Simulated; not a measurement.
# H2S: interaction energy of a dimer with the counterpoise correction from a Python script

How strongly do two molecules of H2S bind, and how much of that is basis error? The task is the interaction energy of a dimer with the counterpoise correction, for H2S.

All numbers are computed with the Python package of the program. Level of theory: r2SCAN+D3(BJ)/aug-cc-pVDZ.

## Step 1: The structure

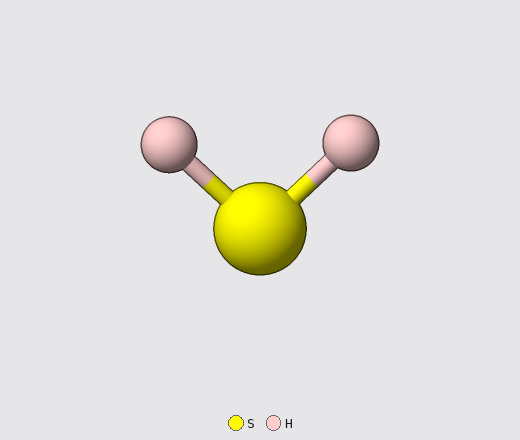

The starting structure, viewed from a chosen angle; sulfur yellow, hydrogen pink.

No structure file is read: the coordinates are typed or built in the script.

## Step 2: The code

The input, h2s_dimer.py:

```python
"""Binding of a H2S dimer at a trial geometry."""

import dft as az

FIRST = [
    ("S", (0.489, -0.277, 0.2407)),
    ("H", (0.0977, 0.9873, 0.1611)),
    ("H", (-0.5867, -0.7103, -0.4018)),
]
SECOND = [
    ("S", (-1.2247, 1.2251, -2.6676)),
    ("H", (-1.367, 0.0501, -2.0703)),
    ("H", (-0.8568, 0.6639, -3.811)),
]

def energy(atoms, ghosts=()):
    molecule = az.Crystal.molecule()
    for symbol, xyz in atoms:
        molecule = molecule.atom(symbol, xyz)
    calc = (
        molecule.calculation()
        .basis(gaussian="aug-cc-pVDZ")
        .functional("r2SCAN", dispersion="d3bj")
    )
    deck = calc.input()
    if ghosts:
        deck = deck.set(az.key.basis.gaussian.ghost_atoms, [{"symbol": s, "position_ang": list(xyz)} for s, xyz in ghosts])
    return az.Session.from_dict(deck).plan().execute().report["free_energy_ev"]

# ghost atoms carry the functions of the partner
both = energy(FIRST + SECOND)
alone = energy(FIRST) + energy(SECOND)
ghosted = energy(FIRST, SECOND) + energy(SECOND, FIRST)
print(f"dimer {both:.6f} eV")
print(f"interaction, uncorrected   {96.485332 * (both - alone):8.3f} kJ/mol")
print(f"interaction, counterpoise  {96.485332 * (both - ghosted):8.3f} kJ/mol")
print(f"basis-set superposition    {96.485332 * (alone - ghosted):8.3f} kJ/mol")
```

## Step 3: The calls as engine input

The package turns the script's settings into the engine's input (first run):

```yaml
crystal:
  periodic: [false, false, false]
  atoms:
    - { symbol: S, position_ang: [0.489, -0.277, 0.2407] }
    - { symbol: H, position_ang: [0.0977, 0.9873, 0.1611] }
    - { symbol: H, position_ang: [-0.5867, -0.7103, -0.4018] }
    - { symbol: S, position_ang: [-1.2247, 1.2251, -2.6676] }
    - { symbol: H, position_ang: [-1.367, 0.0501, -2.0703] }
    - { symbol: H, position_ang: [-0.8568, 0.6639, -3.811] }
basis:
  gaussian:
    orbitals: aug-cc-pVDZ
hamiltonian:
  xc: r2scan
  dispersion: d3bj
```

## Step 4: Launch

Command:

```sh
> python h2s_dimer.py
```

Log:

```text
DeckWarning: the engine holds no damping parameters fitted to this dispersion correction and functional, so the run takes those fitted to r2scan beside the three-body term, which d3bj leaves out (hamiltonian.dispersion, under Limitations)
dimer -21734.386098 eV
interaction, uncorrected      6.601 kJ/mol
interaction, counterpoise     7.257 kJ/mol
basis-set superposition       0.655 kJ/mol
```

(Warnings from the package without file and line.)

Run time: 17 s. Hardware: 1 thread of Arm Neoverse N1, shared host; peak memory 0.19 GiB.

## Step 5: What changed from run to run

The engine's inputs for some of the other runs:

Run 2, against run 1:

```diff
@@ -7,3 +6,0 @@
-    - { symbol: S, position_ang: [-1.2247, 1.2251, -2.6676] }
-    - { symbol: H, position_ang: [-1.367, 0.0501, -2.0703] }
-    - { symbol: H, position_ang: [-0.8568, 0.6639, -3.811] }
```

Run 3, against run 1:

```diff
@@ -4,3 +3,0 @@
-    - { symbol: S, position_ang: [0.489, -0.277, 0.2407] }
-    - { symbol: H, position_ang: [0.0977, 0.9873, 0.1611] }
-    - { symbol: H, position_ang: [-0.5867, -0.7103, -0.4018] }
```

Run 5, against run 1:

```diff
@@ -4,3 +3,0 @@
-    - { symbol: S, position_ang: [0.489, -0.277, 0.2407] }
-    - { symbol: H, position_ang: [0.0977, 0.9873, 0.1611] }
-    - { symbol: H, position_ang: [-0.5867, -0.7103, -0.4018] }
@@ -12,0 +10,4 @@
+    ghost_atoms:
+      - { symbol: S, position_ang: [0.489, -0.277, 0.2407] }
+      - { symbol: H, position_ang: [0.0977, 0.9873, 0.1611] }
+      - { symbol: H, position_ang: [-0.5867, -0.7103, -0.4018] }
```

## Step 6: Run by run

One row for each of the 5 runs:

| run | system | ghost atoms | energy (eV) | SCF cycles | CPU time (s) |
| --- | --- | --- | --- | --- | --- |
| 1 | H4S2 | not set | -21734.3861 | 14 | 5.7 |
| 2 | H2S | not set | -10867.2273 | 11 | 1.5 |
| 3 | H2S | not set | -10867.2272 | 11 | 1.5 |
| 4 | H2S | a list of 3 | -10867.2305 | 12 | 3.8 |
| 5 | H2S | a list of 3 | -10867.2308 | 11 | 3.6 |

Totals carry meaning only in balanced differences at one level of theory.

## Step 7: Summary of results

```
                        quantity         value
 interaction energy, uncorrected  6.601 kJ/mol
interaction energy, counterpoise  7.257 kJ/mol
                   runs compared             5
```

In words: The pair is unbound at this geometry and level. Uncorrected it is 6.601 kJ/mol, with the counterpoise correction 7.257 kJ/mol; the difference, 0.66 kJ/mol, is the superposition error. The pose is repulsive. Reading the output:
- The dimer is a generated trial pose of unrelaxed monomers, not a minimum, so the figure is no binding energy, and the basis set is small.
- A dispersion term here runs with damping parameters fitted for another variant or functional.
